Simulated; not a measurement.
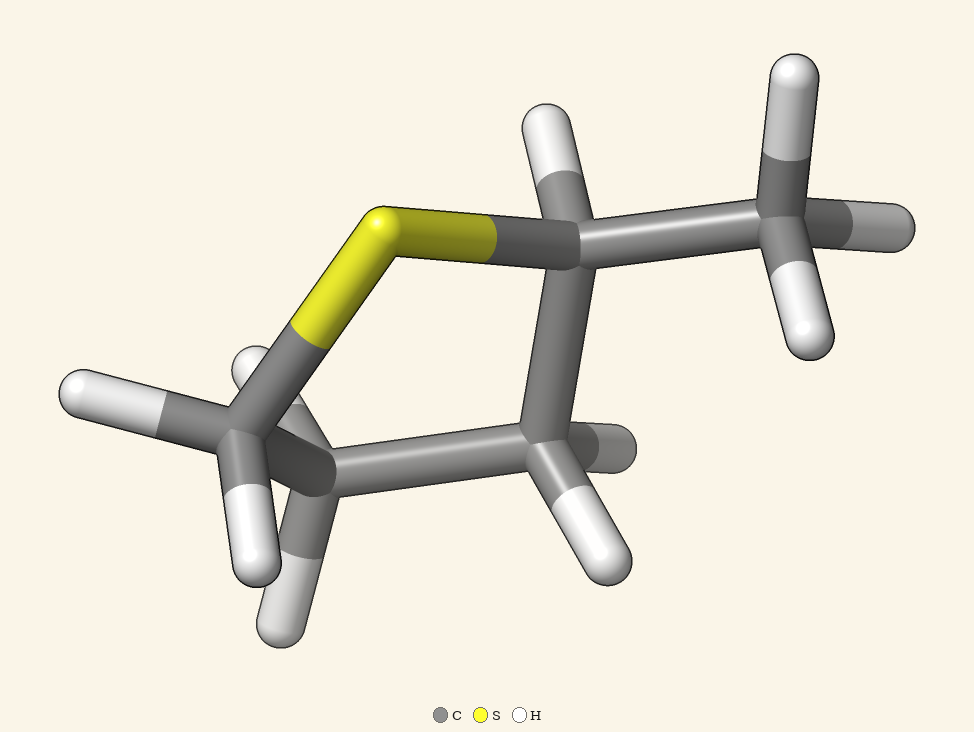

Starting geometry of the run.

Input file:

```yaml
crystal:
  periodic: [false, false, false]
  atoms:
    - {symbol: C, position_ang: [1.530410, 0.134472, 1.581915]}
    - {symbol: C, position_ang: [0.709685, 0.492062, 0.360863]}
    - {symbol: C, position_ang: [0.347149, -0.694372, -0.519453]}
    - {symbol: C, position_ang: [-0.832558, -0.270582, -1.375559]}
    - {symbol: C, position_ang: [-1.854482, 0.333195, -0.423668]}
    - {symbol: S, position_ang: [-0.895328, 1.243930, 0.826729]}
    - {symbol: H, position_ang: [2.490171, -0.296283, 1.280419]}
    - {symbol: H, position_ang: [1.000653, -0.592701, 2.201436]}
    - {symbol: H, position_ang: [1.738475, 1.012833, 2.196220]}
    - {symbol: H, position_ang: [1.253068, 1.230927, -0.236628]}
    - {symbol: H, position_ang: [1.206231, -1.009513, -1.119251]}
    - {symbol: H, position_ang: [0.060196, -1.538702, 0.117561]}
    - {symbol: H, position_ang: [-0.510563, 0.485510, -2.098191]}
    - {symbol: H, position_ang: [-1.260425, -1.104935, -1.937982]}
    - {symbol: H, position_ang: [-2.442614, -0.444359, 0.068712]}
    - {symbol: H, position_ang: [-2.540067, 1.018529, -0.923123]}
basis:
  gaussian: {orbitals: def2-SVP}
hamiltonian: {xc: {name: r2SCAN}, dispersion: d3bj}
md: {timestep: 1 fs, n_steps: 30, ensemble: nve, temperature: 300, initial_velocities: maxwell_boltzmann, seed: 221}
```

It was started with:

```sh
dft run in.yaml --threads 2 --pin off --events-out ev --progress --plain --max-ram 22528MiB --backend cpu
```

Output (its end):

```
mean field -16172.26680199 eV, -594.3198430170 hartree, gradient 2.3e-5 eV, S^2 0.000000; 1 other end points of the search recorded, 0 dependent functions left out
the calculation of the forces begins
reference -16172.26681291 eV, -594.3198434182 hartree; 28, 28 occupied and 110, 110 virtual orbitals, 1575 factors
md step    30: t =    30.00 fs  T =   149.5 K  F+E_penalty+E_count = -16172.38479466 eV  E_kin = 0.270621 eV  conserved = -16172.11417356 eV  (31 SCF iters)
Total energy: -16172.38480557 eV, -594.3241795687 hartree
Atom 0 at     1.507347     0.104239     1.613037 Å, force    -1.534442     0.325915     1.602043 eV/Å
Atom 1 at     0.736805     0.425949     0.354391 Å, force    -0.378372     0.900942     0.562160 eV/Å
Atom 2 at     0.341419    -0.712583    -0.554459 Å, force    -0.907314    -0.647572     0.615649 eV/Å
Atom 3 at    -0.821636    -0.196829    -1.413697 Å, force    -0.786040     0.503911     0.137652 eV/Å
Atom 4 at    -1.865058     0.192336    -0.343503 Å, force     0.043751     0.494266     0.346690 eV/Å
Atom 5 at    -0.886156     1.317380     0.795899 Å, force    -0.087821    -0.694993    -0.377692 eV/Å
Atom 6 at     2.510235    -0.226112     1.425255 Å, force     0.972442    -0.360809    -0.271356 eV/Å
Atom 7 at     0.971464    -0.655439     2.253598 Å, force     0.380238     0.366394    -0.616908 eV/Å
Atom 8 at     1.546654     1.016367     2.270707 Å, force     0.206789    -0.524230    -0.512288 eV/Å
Atom 9 at     1.309025     1.184824    -0.198841 Å, force     0.066405    -0.015067    -0.267684 eV/Å
Atom 10 at     1.209100    -1.030084    -1.104910 Å, force     0.700667    -0.358534    -0.676465 eV/Å
Atom 11 at    -0.000614    -1.610876     0.083361 Å, force     0.311239     1.054014    -0.827695 eV/Å
Atom 12 at    -0.583440     0.745639    -1.995806 Å, force     0.184633    -0.773609     0.543817 eV/Å
Atom 13 at    -1.245006    -0.895202    -2.157262 Å, force     0.162534    -0.291700     0.201104 eV/Å
Atom 14 at    -2.221364    -0.663081     0.269320 Å, force     0.197054     0.025830    -0.360056 eV/Å
Atom 15 at    -2.776844     0.723788    -0.693077 Å, force     0.468238    -0.004759    -0.098971 eV/Å
Dipole moment:     0.128181    -0.307401    -0.261040 e Å
```

The calculation finished and met its thresholds.

Cost: the run behind this (16 atoms in its input) took 2.2 min (wall time) on 2 threads of AMD EPYC 7R13. The host was shared, so the time is rough. The program was a development build.
